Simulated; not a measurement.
**CH₂Cl₂: an energy map over bond length C2–H4 and bond length C2–H5**

Aim: map the energy of CH2Cl2, SMILES ClCCl over two coordinates, and find its wells, ridges and stiffness.

Method: RKS CAM-B3LYP-D4/def2-TZVP; program: unnamed code.

**1. Where the work starts**

SMILES `ClCCl`, 5 atoms, charge 0, spin multiplicity 1.

Atoms are counted from 1 here; the program's logs count them from 0.

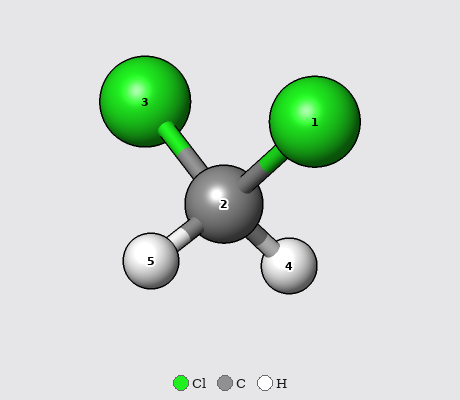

As it starts; chlorine green, carbon grey, hydrogen white; atoms are numbered from 1 in the order of the file.

As a file:

| atom | x (Å) | y (Å) | z (Å) |
| --- | --- | --- | --- |
| Cl1 | 1.6641 | -0.3634 | 0.2647 |
| C2 | -0.0876 | -0.0945 | 0.0524 |
| Cl3 | -0.4779 | 1.2881 | -1.0067 |
| H4 | -0.5217 | -1.0046 | -0.3984 |
| H5 | -0.5271 | 0.1008 | 1.0467 |

This geometry comes from a loose relaxation at PBE in a small basis, which is not shown.

**2. Relaxing the molecule**

input.yaml reads:

```yaml
crystal:
  periodic: [false, false, false]
  atoms:
    - { symbol: Cl, position_ang: [1.664079, -0.363388, 0.264687] }
    - { symbol: C, position_ang: [-0.087568, -0.094506, 0.052384] }
    - { symbol: Cl, position_ang: [-0.477905, 1.288102, -1.006721] }
    - { symbol: H, position_ang: [-0.521681, -1.004628, -0.398436] }
    - { symbol: H, position_ang: [-0.527126, 0.10082, 1.046686] }
basis:
  gaussian: { orbitals: def2-TZVP }
hamiltonian:
  xc: { name: CAM-B3LYP }
  dispersion: d4
output:
  forces: true
relax:
  f_tol: 0.003
  max_steps: 120
```

On the command line:

```console
dft run input.yaml --threads 1 --pin off --max-ram 2560MiB --backend cpu --events-out ev --progress --plain --runs-dir out
```

What it wrote (excerpt; [...] marks lines left out):

```text
Warning: RAYON_NUM_THREADS=1 ignored (pool sized by the plan → 1); use --threads N
[...]
Functional definition: CAM-B3LYP
[...]
794 factors; their error is unknown
198 factors; integrals over basis functions are off by at most 6.6e-6 eV
[...]
mean field -26116.09104008 eV, -959.7486436006 hartree, gradient 5.5e-5 eV, S^2 0.000000; 0 other end points of the search recorded, 0 dependent functions left out
[...]
reference -26116.09114830 eV, -959.7486475775 hartree; 21, 21 occupied and 96, 96 virtual orbitals, 794 factors
relax step   1: F+E_penalty+E_count = -26116.16814419 eV  Δ(F+E_penalty+E_count) = +0.000e0 eV  max|allowed force component| = 6.526e-1 eV/Å  Δτ_max = 0.0000 Å  (24 SCF iters, accepted)
[...]
relax step   5: F+E_penalty+E_count = -26116.19424462 eV  Δ(F+E_penalty+E_count) = -5.954e-6 eV  max|allowed force component| = 1.010e-2 eV/Å  Δτ_max = 0.0009 Å  (32 SCF iters, accepted)
[...]
relax step   6: F+E_penalty+E_count = -26116.19424756 eV  Δ(F+E_penalty+E_count) = -2.945e-6 eV  max|allowed force component| = 1.735e-3 eV/Å  Δτ_max = 0.0005 Å  (32 SCF iters, accepted)
794 factors; their error is unknown
198 factors; integrals over basis functions are off by at most 6.4e-6 eV
[...]
mean field -26116.11684167 eV, -959.7495917914 hartree, gradient 1.6e-5 eV, S^2 0.000000; 1 other end points of the search recorded, 0 dependent functions left out
[...]
reference -26116.11694939 eV, -959.7495957500 hartree; 21, 21 occupied and 96, 96 virtual orbitals, 794 factors
Total energy: -26116.19435528 eV, -959.7524403642 hartree
Atom 0 at     1.644187    -0.353789     0.257263 Å, force    -0.000453    -0.000731     0.000558 eV/Å
Atom 1 at    -0.092846    -0.098828     0.055671 Å, force     0.001735     0.001422    -0.001080 eV/Å
Atom 2 at    -0.465233     1.272583    -0.994800 Å, force    -0.000906    -0.000381     0.000288 eV/Å
Atom 3 at    -0.515472    -0.990293    -0.390282 Å, force    -0.000187    -0.000309    -0.000084 eV/Å
Atom 4 at    -0.520838     0.096728     1.030749 Å, force    -0.000189    -0.000001     0.000319 eV/Å
Dipole moment:    -0.245028    -0.200463     0.152419 e Å
```

It took 22 s on 1 thread of Arm Neoverse V2, shared host; peak memory 0.22 GiB.

Energy and force along the way:

| step | energy from step 1 (eV) | largest force component (eV/Å) |
| --- | --- | --- |
| 1 | 0.0000 | 0.6526 |
| 2 | -0.0231 | 0.1896 |
| 3 | -0.0260 | 0.0589 |
| 4 | -0.0261 | 0.0139 |
| 5 | -0.0261 | 0.0101 |
| 6 | -0.0261 | 0.0017 |

Bond lengths before and after, largest changes first:

| bond | before (Å) | after (Å) | change (Å) |
| --- | --- | --- | --- |
| C2–H4 | 1.105 | 1.083 | -0.022 |
| C2–H5 | 1.105 | 1.083 | -0.022 |
| C2–Cl3 | 1.785 | 1.767 | -0.018 |
| Cl1–C2 | 1.785 | 1.767 | -0.018 |

**3. Plan of the scan**

- bond length C2–H4: 13 values from 0.909 to 1.407 Å
- bond length C2–H5: 13 values from 0.909 to 1.407 Å

Nothing else is relaxed (all other coordinates rigid). Energies count from the relaxed molecule at the same level.

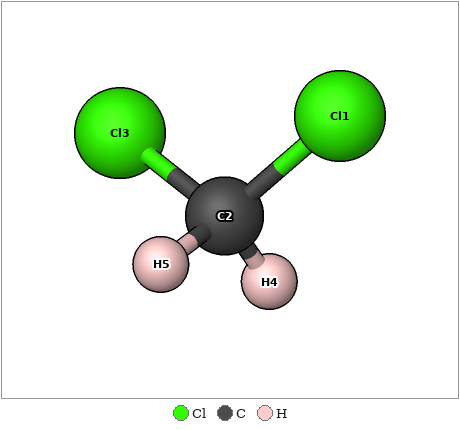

The geometry at bond length C2–H4 = 0.992 Å, bond length C2–H5 = 1.241 Å.

Of the runs on the grid, 3 are shown in the steps below; the others differ only in the two coordinates.

**4. Grid point bond length C2–H4 = 0.992 Å, bond length C2–H5 = 1.241 Å**

input.yaml reads:

```yaml
crystal:
  periodic: [false, false, false]
  atoms:
    - { symbol: Cl, position_ang: [1.644187, -0.353789, 0.257263] }
    - { symbol: C, position_ang: [-0.092846, -0.098828, 0.055671] }
    - { symbol: Cl, position_ang: [-0.465233, 1.272583, -0.9948] }
    - { symbol: H, position_ang: [-0.480075, -0.915629, -0.352931] }
    - { symbol: H, position_ang: [-0.583423, 0.125324, 1.173334] }
basis:
  gaussian: { orbitals: def2-TZVP }
hamiltonian:
  xc: { name: CAM-B3LYP }
  dispersion: d4
output:
  forces: true
```

On the command line:

```console
dft run input.yaml --threads 1 --pin off --max-ram 2560MiB --backend cpu --events-out ev --progress --plain --runs-dir out
```

What it wrote (excerpt; [...] marks lines left out):

```text
Warning: RAYON_NUM_THREADS=1 ignored (pool sized by the plan → 1); use --threads N
[...]
Functional definition: CAM-B3LYP
[...]
794 factors; their error is unknown
170 factors; integrals over basis functions are off by at most 1.5e-5 eV
[...]
mean field -26115.62498992 eV, -959.7315165733 hartree, gradient 5.2e-5 eV, S^2 0.000000; 0 other end points of the search recorded, 0 dependent functions left out
[...]
reference -26115.62509994 eV, -959.7315206164 hartree; 21, 21 occupied and 96, 96 virtual orbitals, 794 factors
Total energy: -26115.70284001 eV, -959.7343775110 hartree
Atom 0 at     1.644187    -0.353789     0.257263 Å, force    -0.067863     0.020968     0.013364 eV/Å
Atom 1 at    -0.092846    -0.098828     0.055671 Å, force     0.343481     4.056606     4.690661 eV/Å
Atom 2 at    -0.465233     1.272583    -0.994800 Å, force     0.010315    -0.039308     0.059767 eV/Å
Atom 3 at    -0.480075    -0.915629    -0.352931 Å, force    -1.648892    -3.370783    -1.600511 eV/Å
Atom 4 at    -0.583423     0.125324     1.173334 Å, force     1.362959    -0.667484    -3.163282 eV/Å
Dipole moment:    -0.237938    -0.194176     0.148642 e Å
```

Wall time 3 s (1 thread of Arm Neoverse V2, shared host); peak memory 0.21 GiB.

That is 0.49 eV from the zero.

**5. Grid point bond length C2–H4 = 1.200 Å, bond length C2–H5 = 1.158 Å**

Changes to input.yaml since step 4:

```diff
@@ -6,4 +6,4 @@
     - { symbol: Cl, position_ang: [-0.465233, 1.272583, -0.9948] }
-    - { symbol: H, position_ang: [-0.480075, -0.915629, -0.352931] }
-    - { symbol: H, position_ang: [-0.583423, 0.125324, 1.173334] }
+    - { symbol: H, position_ang: [-0.561268, -1.086893, -0.438606] }
+    - { symbol: H, position_ang: [-0.550612, 0.110333, 1.098583] }
 basis:
```

On the command line:

```console
dft run input.yaml --threads 1 --pin off --max-ram 2560MiB --backend cpu --events-out ev --progress --plain --runs-dir out
```

What it wrote (excerpt; [...] marks lines left out):

```text
Warning: RAYON_NUM_THREADS=1 ignored (pool sized by the plan → 1); use --threads N
[...]
Functional definition: CAM-B3LYP
[...]
794 factors; their error is unknown
170 factors; integrals over basis functions are off by at most 1.5e-5 eV
[...]
mean field -26115.83740444 eV, -959.7393226628 hartree, gradient 5.0e-5 eV, S^2 0.000000; 0 other end points of the search recorded, 0 dependent functions left out
[...]
reference -26115.83751407 eV, -959.7393266916 hartree; 21, 21 occupied and 96, 96 virtual orbitals, 794 factors
Total energy: -26115.91513240 eV, -959.7421791127 hartree
Atom 0 at     1.644187    -0.353789     0.257263 Å, force    -0.111905     0.013188    -0.017425 eV/Å
Atom 1 at    -0.092846    -0.098828     0.055671 Å, force    -1.793430    -1.861566     0.603401 eV/Å
Atom 2 at    -0.465233     1.272583    -0.994800 Å, force     0.024132    -0.091697     0.063321 eV/Å
Atom 3 at    -0.561268    -1.086893    -0.438606 Å, force     1.095729     2.410963     1.285694 eV/Å
Atom 4 at    -0.550612     0.110333     1.098583 Å, force     0.785474    -0.470887    -1.934992 eV/Å
Dipole moment:    -0.237523    -0.193855     0.148359 e Å
```

Wall time 2.9 s (1 thread of Arm Neoverse V2, shared host); peak memory 0.21 GiB.

Energy on the map's scale: 0.28 eV.

**6. The run at bond length C2–H4 = 1.075 Å, bond length C2–H5 = 1.075 Å**

Changes to input.yaml since step 5:

```diff
@@ -6,4 +6,4 @@
     - { symbol: Cl, position_ang: [-0.465233, 1.272583, -0.9948] }
-    - { symbol: H, position_ang: [-0.561268, -1.086893, -0.438606] }
-    - { symbol: H, position_ang: [-0.550612, 0.110333, 1.098583] }
+    - { symbol: H, position_ang: [-0.512474, -0.98397, -0.387118] }
+    - { symbol: H, position_ang: [-0.517802, 0.095341, 1.023832] }
 basis:
```

On the command line:

```console
dft run input.yaml --threads 1 --pin off --max-ram 2560MiB --backend cpu --events-out ev --progress --plain --runs-dir out
```

What it wrote (excerpt; [...] marks lines left out):

```text
Warning: RAYON_NUM_THREADS=1 ignored (pool sized by the plan → 1); use --threads N
[...]
Functional definition: CAM-B3LYP
[...]
794 factors; their error is unknown
170 factors; integrals over basis functions are off by at most 1.7e-5 eV
[...]
mean field -26116.11474802 eV, -959.7495148513 hartree, gradient 5.6e-5 eV, S^2 0.000000; 0 other end points of the search recorded, 0 dependent functions left out
[...]
reference -26116.11485566 eV, -959.7495188071 hartree; 21, 21 occupied and 96, 96 virtual orbitals, 794 factors
Total energy: -26116.19225978 eV, -959.7523633560 hartree
Atom 0 at     1.644187    -0.353789     0.257263 Å, force     0.007164    -0.002200     0.001710 eV/Å
Atom 1 at    -0.092846    -0.098828     0.055671 Å, force     0.200732     0.164224    -0.124865 eV/Å
Atom 2 at    -0.465233     1.272583    -0.994800 Å, force    -0.002981     0.005622    -0.004312 eV/Å
Atom 3 at    -0.512474    -0.983970    -0.387118 Å, force    -0.101762    -0.224728    -0.120467 eV/Å
Atom 4 at    -0.517802     0.095341     1.023832 Å, force    -0.103153     0.057082     0.247934 eV/Å
Dipole moment:    -0.245438    -0.200798     0.152674 e Å
```

Run time: 2.9 s. Hardware: 1 thread of Arm Neoverse V2, shared host; peak memory 0.21 GiB.

That is 0.0021 eV from the zero.

**7. The map**

91 points were computed, 78 more follow by symmetry. Energies in eV, from the relaxed molecule at the same level:

| bond length C2–H5 (Å) ↓, bond length C2–H4 (Å) → | 0.909 | 0.951 | 0.992 | 1.034 | 1.075 | 1.117 | 1.158 | 1.200 | 1.241 | 1.283 | 1.324 | 1.366 | 1.407 |
| --- | --- | --- | --- | --- | --- | --- | --- | --- | --- | --- | --- | --- | --- |
| 1.407 | 1.76 | 1.41 | 1.19 | 1.07 | 1.03 | 1.05 | 1.12 | 1.23 | 1.37 | 1.53 | 1.70 | 1.89 | 2.08 |
| 1.366 | 1.58 | 1.22 | 1.00 | 0.88 | 0.84 | 0.86 | 0.93 | 1.04 | 1.17 | 1.34 | 1.51 | 1.70 | 1.89 |
| 1.324 | 1.39 | 1.04 | 0.82 | 0.70 | 0.65 | 0.67 | 0.74 | 0.85 | 0.99 | 1.15 | 1.32 | 1.51 | 1.70 |
| 1.283 | 1.22 | 0.87 | 0.65 | 0.53 | 0.48 | 0.50 | 0.57 | 0.68 | 0.82 | 0.98 | 1.15 | 1.34 | 1.53 |
| 1.241 | 1.06 | 0.71 | 0.49 | 0.37 | 0.33 | 0.34 | 0.41 | 0.52 | 0.66 | 0.82 | 0.99 | 1.17 | 1.37 |
| 1.200 | 0.93 | 0.58 | 0.36 | 0.24 | 0.19 | 0.21 | 0.28 | 0.39 | 0.52 | 0.68 | 0.85 | 1.04 | 1.23 |
| 1.158 | 0.83 | 0.47 | 0.25 | 0.13 | 0.09 | 0.11 | 0.17 | 0.28 | 0.41 | 0.57 | 0.74 | 0.93 | 1.12 |
| 1.117 | 0.76 | 0.41 | 0.19 | 0.06 | 0.02 | 0.04 | 0.11 | 0.21 | 0.34 | 0.50 | 0.67 | 0.86 | 1.05 |
| 1.075 | 0.75 | 0.39 | 0.17 | 0.05 | 0.00 | 0.02 | 0.09 | 0.19 | 0.33 | 0.48 | 0.65 | 0.84 | 1.03 |
| 1.034 | 0.79 | 0.44 | 0.22 | 0.09 | 0.05 | 0.06 | 0.13 | 0.24 | 0.37 | 0.53 | 0.70 | 0.88 | 1.07 |
| 0.992 | 0.92 | 0.57 | 0.34 | 0.22 | 0.17 | 0.19 | 0.25 | 0.36 | 0.49 | 0.65 | 0.82 | 1.00 | 1.19 |
| 0.951 | 1.14 | 0.79 | 0.57 | 0.44 | 0.39 | 0.41 | 0.47 | 0.58 | 0.71 | 0.87 | 1.04 | 1.22 | 1.41 |
| 0.909 | 1.50 | 1.14 | 0.92 | 0.79 | 0.75 | 0.76 | 0.83 | 0.93 | 1.06 | 1.22 | 1.39 | 1.58 | 1.76 |

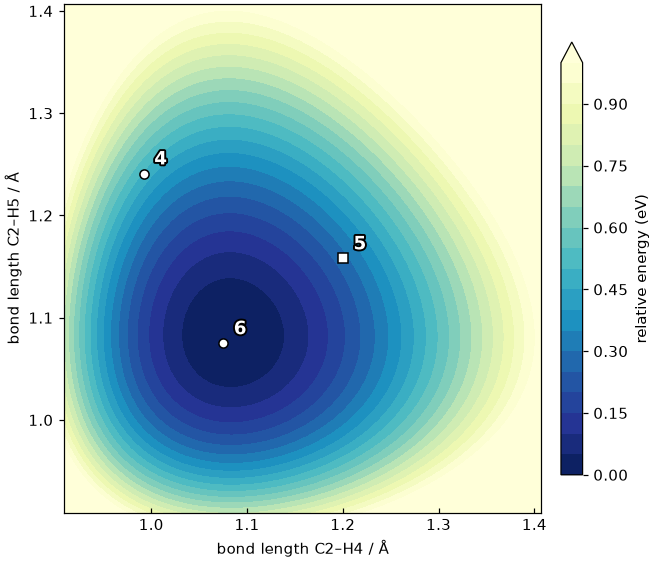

The map; numbers mark the steps of this session that print a point's run. Drawn: filled contours, one colour for all values above the top of the scale.

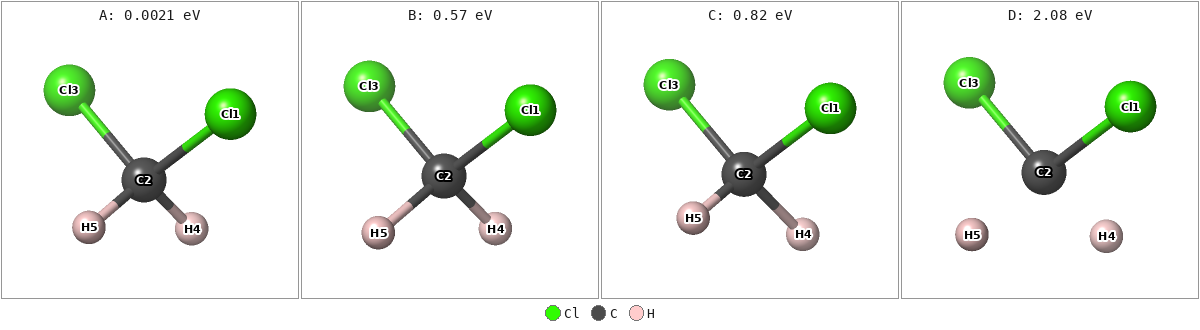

Structures on the grid, at one scale: A at bond length C2–H4 = 1.075 Å, bond length C2–H5 = 1.075 Å; B at bond length C2–H4 = 1.158 Å, bond length C2–H5 = 1.283 Å; C at bond length C2–H4 = 1.324 Å, bond length C2–H5 = 0.992 Å; D at bond length C2–H4 = 1.407 Å, bond length C2–H5 = 1.407 Å.

The largest force on an atom (eV/Å) at each point:

| bond length C2–H5 (Å) ↓, bond length C2–H4 (Å) → | 0.909 | 0.951 | 0.992 | 1.034 | 1.075 | 1.117 | 1.158 | 1.200 | 1.241 | 1.283 | 1.324 | 1.366 | 1.407 |
| --- | --- | --- | --- | --- | --- | --- | --- | --- | --- | --- | --- | --- | --- |
| 1.407 | 12.6 | 9.4 | 7.0 | 5.3 | 4.7 | 4.7 | 4.7 | 4.7 | 4.7 | 4.7 | 4.7 | 4.7 | 4.8 |
| 1.366 | 12.5 | 9.3 | 6.9 | 5.2 | 4.5 | 4.5 | 4.6 | 4.6 | 4.6 | 4.6 | 4.6 | 4.6 | 4.7 |
| 1.324 | 12.4 | 9.1 | 6.8 | 5.1 | 4.3 | 4.3 | 4.3 | 4.3 | 4.3 | 4.4 | 4.4 | 4.6 | 4.7 |
| 1.283 | 12.2 | 8.9 | 6.5 | 4.8 | 4.0 | 4.0 | 4.0 | 4.0 | 4.0 | 4.0 | 4.4 | 4.6 | 4.7 |
| 1.241 | 11.9 | 8.6 | 6.2 | 4.5 | 3.5 | 3.5 | 3.5 | 3.6 | 3.6 | 4.0 | 4.3 | 4.6 | 4.7 |
| 1.200 | 11.6 | 8.2 | 5.8 | 4.0 | 2.9 | 2.9 | 2.9 | 3.0 | 3.6 | 4.0 | 4.3 | 4.6 | 4.7 |
| 1.158 | 11.1 | 7.7 | 5.2 | 3.3 | 2.1 | 2.1 | 2.2 | 2.9 | 3.5 | 4.0 | 4.3 | 4.6 | 4.7 |
| 1.117 | 10.6 | 7.2 | 4.6 | 2.5 | 1.2 | 1.1 | 2.1 | 2.9 | 3.5 | 4.0 | 4.3 | 4.5 | 4.7 |
| 1.075 | 10.2 | 6.8 | 4.1 | 1.9 | 0.3 | 1.2 | 2.1 | 2.9 | 3.5 | 4.0 | 4.3 | 4.5 | 4.7 |
| 1.034 | 10.2 | 6.8 | 4.1 | 2.1 | 1.9 | 2.5 | 3.3 | 4.0 | 4.5 | 4.8 | 5.1 | 5.2 | 5.3 |
| 0.992 | 10.2 | 6.8 | 4.4 | 4.1 | 4.1 | 4.6 | 5.2 | 5.8 | 6.2 | 6.5 | 6.8 | 6.9 | 7.0 |
| 0.951 | 10.2 | 7.2 | 6.8 | 6.8 | 6.8 | 7.2 | 7.7 | 8.2 | 8.6 | 8.9 | 9.1 | 9.3 | 9.4 |
| 0.909 | 11.0 | 10.2 | 10.2 | 10.2 | 10.2 | 10.6 | 11.1 | 11.6 | 11.9 | 12.2 | 12.4 | 12.5 | 12.6 |

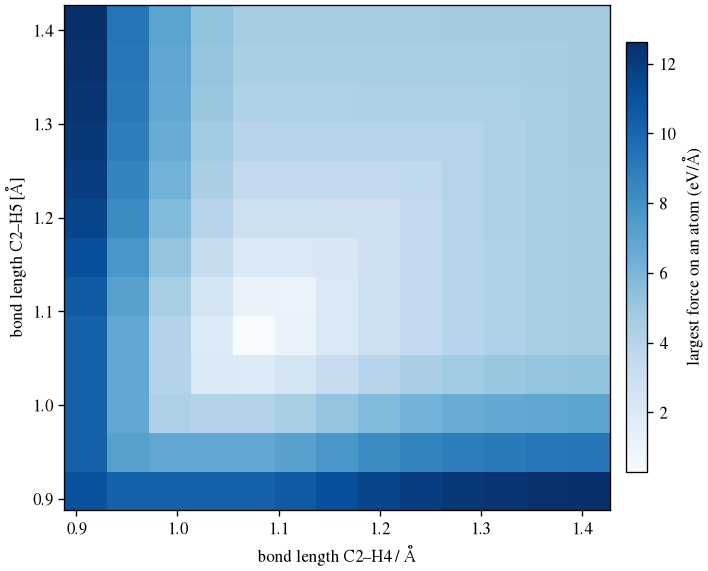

The largest force on an atom over the grid. In the figure: one coloured cell a grid point.

**8. Summary of results**

| quantity | value |
| --- | --- |
| lowest point | bond length C2–H4 = 1.075 Å, bond length C2–H5 = 1.075 Å, 0.0021 eV |
| highest computed point | bond length C2–H4 = 1.407 Å, bond length C2–H5 = 1.407 Å, 2.08 eV above the lowest |
| largest force on an atom (eV/Å) | 0.3 at bond length C2–H4 = 1.075 Å, bond length C2–H5 = 1.075 Å to 12.6 at bond length C2–H4 = 0.909 Å, bond length C2–H5 = 1.407 Å; 0.3 at the lowest point |
| time for the whole task | 4.8 min on 1 thread, shared host |

The lowest computed point is at bond length C2–H4 = 1.075 Å, bond length C2–H5 = 1.075 Å, 0.0021 eV from the relaxed molecule at the same level. No other kind of well shows on this grid. The highest computed point, bond length C2–H4 = 1.407 Å, bond length C2–H5 = 1.407 Å, lies 2.08 eV above the lowest. Round the minimum the two coordinates are nearly uncoupled.
